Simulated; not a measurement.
# States layer by layer in Cl/Pt(100)

The density of states of Cl/Pt(100), projected onto the atoms of each layer (PBE, 6 × 6 k-points in the plane). Symbols along the top name the layers, the dashed line is the Fermi level. The brightest or darkest 1 % of values share one colour.

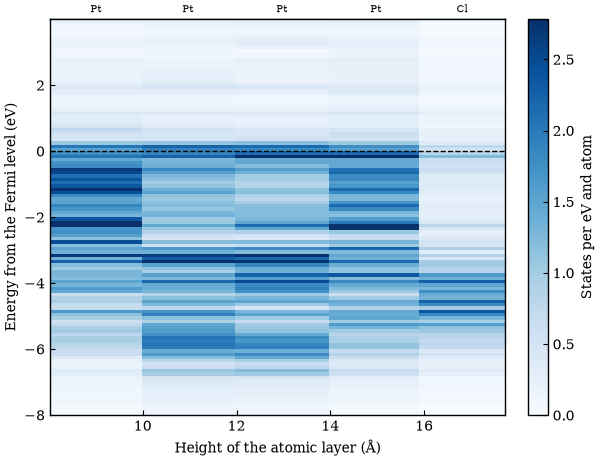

The filled Cl states in this window gather around −4.6 eV: 45 % of them lie within 0.75 eV of it. Within 1 eV of the Fermi level the Pt layer at 9.0 Å has the most states, 1.43 per eV and atom, and the Cl layer at 16.8 Å the fewest, 0.45. There is one Cl atom to 15.4 Å² of surface. Cl sits on the upper face alone, in hollows; whether it would rather sit elsewhere isn't told here. The lower face is bare. Spin–orbit coupling is left out.

Unless a measurement is named, the values are calculated.

Run time: 4.4 min on 4 threads of Arm Neoverse V1, shared host (relaxation of atoms and DOS, PBE, Pt8Cl, 18 atoms, k-mesh 6×6×1, cutoff 420 eV).
